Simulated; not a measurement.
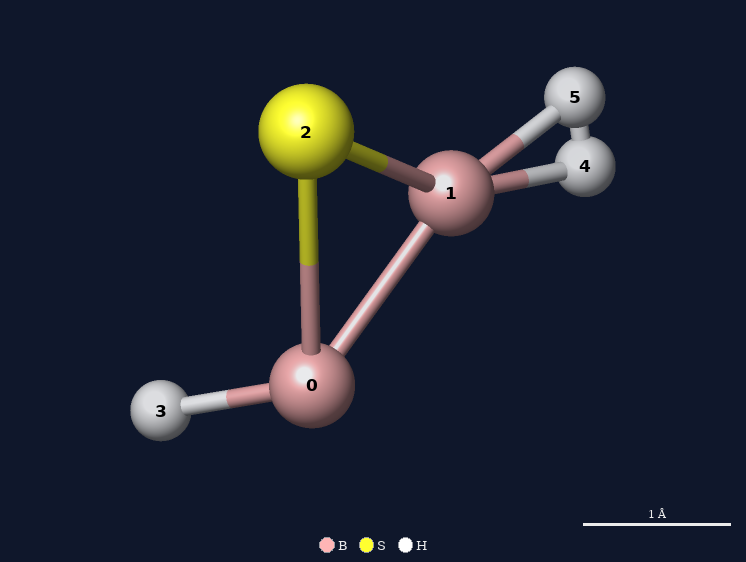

Starting geometry of the run. Atoms are numbered from 0, in the order of the input.

Input:

```yaml
crystal:
  periodic: [false, false, false]
  atoms:
    - {symbol: B, position_ang: [-0.382103, 0.122380, -0.612709]}
    - {symbol: B, position_ang: [0.652944, -0.394084, 0.551431]}
    - {symbol: S, position_ang: [-0.354935, 0.826294, 1.339785]}
    - {symbol: H, position_ang: [-0.062542, 0.974926, -1.419319]}
    - {symbol: H, position_ang: [1.392260, -1.273120, 0.608064]}
    - {symbol: H, position_ang: [1.550481, -1.046042, 1.015289]}
basis:
  gaussian: {orbitals: def2-SVPD}
total_charge: -1
hamiltonian: {xc: pbe, dispersion: d4}
relax: {f_tol: 0.03, max_steps: 250}
```

It was started with:

```sh
dft run in.yaml --threads 2 --pin off --events-out ev --progress --plain --max-ram 4352MiB
```

Result (its end):

```
780 factors; their error is unknown
mean field -12226.79081777 eV, -449.3262749366 hartree, gradient 1.4e-5 eV, S^2 0.000000; 1 other end points of the search recorded, 0 dependent functions left out
the calculation of the forces begins
reference -12226.79086382 eV, -449.3262766289 hartree; 15, 15 occupied and 76, 76 virtual orbitals, 780 factors
Total energy: -12226.91437769 eV, -449.3308156799 hartree
Atom 0 at    -0.068925     0.286624    -0.412089 Å, force    -0.012358    -0.004459    -0.014620 eV/Å
Atom 1 at     0.927130    -0.642319     0.527705 Å, force     0.015110    -0.012027     0.006938 eV/Å
Atom 2 at    -0.063916     1.109956     1.175334 Å, force    -0.000366     0.007792     0.008312 eV/Å
Atom 3 at    -0.669559     0.610965    -1.423391 Å, force    -0.001620     0.005746    -0.002344 eV/Å
Atom 4 at     2.152074    -0.504195     0.506737 Å, force    -0.005397    -0.003619     0.004882 eV/Å
Atom 5 at     0.519301    -1.650678     1.108243 Å, force     0.004631     0.006567    -0.003168 eV/Å
Dipole moment:    -0.214821     0.326294     0.038032 e Å
```

The run behind this (6 atoms in its input) took 19 s of wall time on 2 threads of Arm Neoverse V1. The host was shared with other jobs. The program was a development build.
